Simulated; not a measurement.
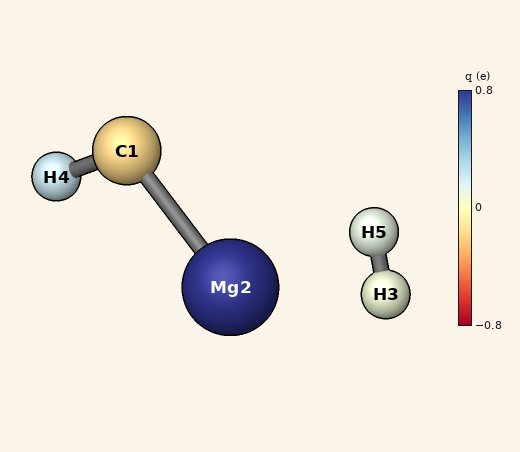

Atoms are coloured by their Mulliken charges. Charge +1, singlet. The geometry was computed by an optimisation with PBE0-D4/def2-TZVP. No frequency run is at hand to confirm it as a minimum. Level of theory: RKS PBE0-D4/def2-TZVP.

List the Mulliken charges.

```tsv
atom	value (e)
C1	−0.18
Mg2	0.80
H3	0.07
H4	0.21
H5	0.10
```

Mulliken values depend strongly on the basis set and can even reverse the polarity of a bond.

Time and hardware: the PBE0-D4/def2-TZVP run behind this (5 atoms in its input) needed 11 s (wall time) on 2 threads of Arm Neoverse V2. The host was shared with other jobs. The program was a development build.
